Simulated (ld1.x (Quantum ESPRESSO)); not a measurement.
**Pseudopotential generation, with input and output: Te**

Tellurium (Te, Z = 52), core [Kr], reference valence 4d10 5s2 5p3.75 (an ion of charge +0.25), valence charge 16. Level asked for: PAW potential, LDA (PZ), scalar-relativistic, made with ld1.x (Quantum ESPRESSO) 7.5.

**Input**
```
 &input
   title='Te', zed=52., rel=1, dft='PZ', iswitch=3,
   config='[Kr] 4d10 5s2 5p3.75',
   nld=3, rlderiv=2.45, eminld=-5.0, emaxld=5.0, deld=0.02
 /
 &inputp
   pseudotype=3, lpaw=.true., tm=.true., lloc=-1, rcloc=1.95,
   nlcc=.true., new_core_ps=.true.,
   which_augfun='PSQ', rmatch_augfun_nc=.true.,
   file_pseudopw='Te.UPF', file_wfcaegen='ae.wfc', file_wfcncgen='nc.wfc', file_beta='beta', file_chi='chi', file_wfcusgen='us.wfc'
 /
6
5S  1  0   2.00   0.00  1.25  1.60  0.0
5S  1  0   0.00  -0.80  1.25  1.60  0.0
5P  2  1   3.75   0.00  1.60  2.25  0.0
5P  2  1   0.00   0.30  1.60  2.25  0.0
4D  3  2  10.00   0.00  1.10  1.50  0.0
4D  3  2   0.00  -2.05  1.10  1.50  0.0
 &test
   configts(1)='4d10 5s2 5p3.75'
 /
```

Command:
```bash
ld1.x < Te.in > Te.out
```

**The program's output**
```
     Program LD1 v.7.5
     --------------------------- All-electron run ----------------------------

     Te
     scalar relativistic calculation

     atomic number is 52.00
     dft =PZ   lsd =0 sic =0 latt =0  beta=0.20 tr2=1.0E-14
     Exchange-correlation= PZ
                           (   1   1   0   0   0   0   0)
     mesh =1245 r(mesh) =  99.36066 a.u. xmin = -7.00 dx = 0.01250
     1 Ry =  13.60569312 eV, c = 137.03599908

     n l     nl                  e(Ry)          e(Ha)          e(eV)
     1 0     1S 1( 2.00)     -2322.2342     -1161.1171    -31595.6054
     2 0     2S 1( 2.00)      -356.3189      -178.1594     -4847.9655
     2 1     2P 1( 6.00)      -320.0648      -160.0324     -4354.7037
     3 0     3S 1( 2.00)       -70.9968       -35.4984      -965.9600
     3 1     3P 1( 6.00)       -59.2109       -29.6055      -805.6059
     4 0     4S 1( 2.00)       -12.2096        -6.1048      -166.1198
     4 1     4P 1( 6.00)        -8.5493        -4.2747      -116.3198
     3 2     3D 1(10.00)       -41.3385       -20.6692      -562.4385
     4 2     4D 1(10.00)        -3.2205        -1.6103       -43.8171
     5 0     5S 1( 2.00)        -1.2749        -0.6374       -17.3456
     5 1     5P 1( 3.75)        -0.5850        -0.2925        -7.9594

     final scf error:  2.7E-15 reached in  36 iterations

     Etot =  -13577.567779 Ry,   -6788.783889 Ha, -184732.220556 eV

     Ekin =   14222.556740 Ry,    7111.278370 Ha,  193507.742426 eV
     Encl =  -32848.137589 Ry,  -16424.068794 Ha, -446921.679692 eV
     Eh   =    5387.565675 Ry,    2693.782837 Ha,   73301.565251 eV
     Exc  =    -339.552605 Ry,    -169.776302 Ha,   -4619.848541 eV

     normalization and overlap integrals

     s(1S/1S) =  1.000000  <r> =   0.0278  <r2> =    0.0010  r(max) =   0.0181
     s(2S/2S) =  1.000000  <r> =   0.1200  <r2> =    0.0170  r(max) =   0.1014
     s(2P/2P) =  1.000000  <r> =   0.1048  <r2> =    0.0134  r(max) =   0.0810
     s(3S/3S) =  1.000000  <r> =   0.3226  <r2> =    0.1190  r(max) =   0.2934
     s(3P/3P) =  1.000000  <r> =   0.3206  <r2> =    0.1192  r(max) =   0.2861
     s(4S/4S) =  1.000000  <r> =   0.7646  <r2> =    0.6613  r(max) =   0.7038
     s(4P/4P) =  1.000000  <r> =   0.8213  <r2> =    0.7699  r(max) =   0.7399
     s(3D/3D) =  1.000000  <r> =   0.2970  <r2> =    0.1045  r(max) =   0.2372
     s(4D/4D) =  1.000000  <r> =   0.9729  <r2> =    1.1138  r(max) =   0.8076
     s(5S/5S) =  1.000000  <r> =   2.0640  <r2> =    4.8360  r(max) =   1.7749
     s(5P/5P) =  1.000000  <r> =   2.6085  <r2> =    7.8541  r(max) =   2.1410

     ------------------------ End of All-electron run ------------------------

     --------------------- Generating PAW atomic setup --------------------

      Generating local potential from pseudized AE potential:
      Matching radius rcloc =   1.9500

      Local pseudo, rcloc= 1.962 Estimated cut-off energy=     6.42 Ry

      Computing core charge for nlcc:

       r > 0.58 : true rho core
      Core charge pseudized with two Bessel functions
      Integrated core pseudo-charge :  15.73
      Wfc-us  5S rcutus= 1.606  Estimated cut-off energy=    16.33 Ry
      Wfc-us  5S rcutus= 1.606  Estimated cut-off energy=    16.85 Ry
      Wfc-us  5P rcutus= 2.223  Estimated cut-off energy=    15.27 Ry
      Wfc-us  5P rcutus= 2.223  Estimated cut-off energy=    16.94 Ry
      Wfc-us  4D rcutus= 1.490  Estimated cut-off energy=    54.08 Ry
      Wfc-us  4D rcutus= 1.490  Estimated cut-off energy=    70.24 Ry

     Required augmentation: PSQ   radius:    2.250000

     Q pseudized with Bessel functions
     Expected ecutrho=     335.8922 due to l1=  2   l2=  2

 %%%%%%%%%%%%%%%%%%%%%%%%%%%%%%%%%%%%%%%%%%%%%%%%%%%%%%%%%%%%%%%%%%%%%%%%%%%%%%
     Error in routine new_paw_hamiltonian (1):
     negative rho
 %%%%%%%%%%%%%%%%%%%%%%%%%%%%%%%%%%%%%%%%%%%%%%%%%%%%%%%%%%%%%%%%%%%%%%%%%%%%%%

     stopping ...
```

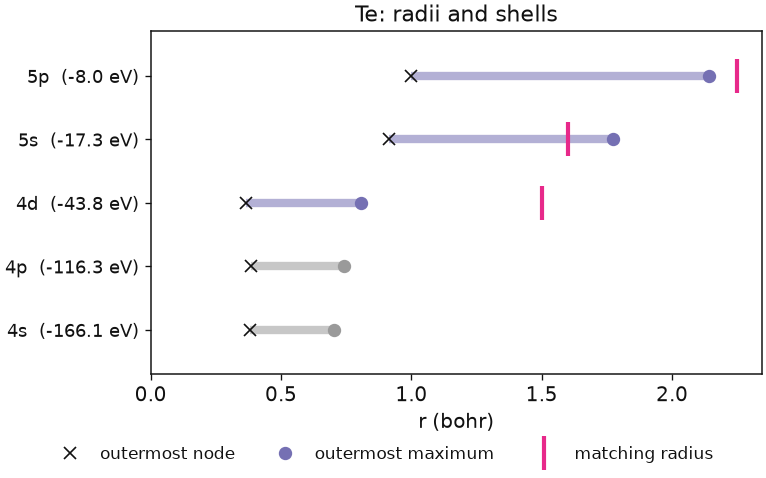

Figure 1. Outer shells of the all-electron reference atom: each bar runs from the outermost node (or the nucleus) to the outermost maximum of u(r); the tick is the radius chosen for the pseudo-wave. Shells without a tick have no pseudo-wave of their own. Levels, nodes and maxima are from ld1.x, scalar-relativistic.

- Radii against the shells: 4d: 1.50 bohr, outside the maximum; 5s: 1.60 bohr, between node and maximum; 5p: 2.25 bohr, outside the maximum.

**Outcome**

- outcome: ended with an error
- hardware: 1 CPU thread, shared host
- wall time: 0.8 s

**Diagnosis**

The generator stopped with the message “new_paw_hamiltonian: negative rho”. In words: the spherical valence density built from the smooth waves and the augmentation charge turned negative at some radius.
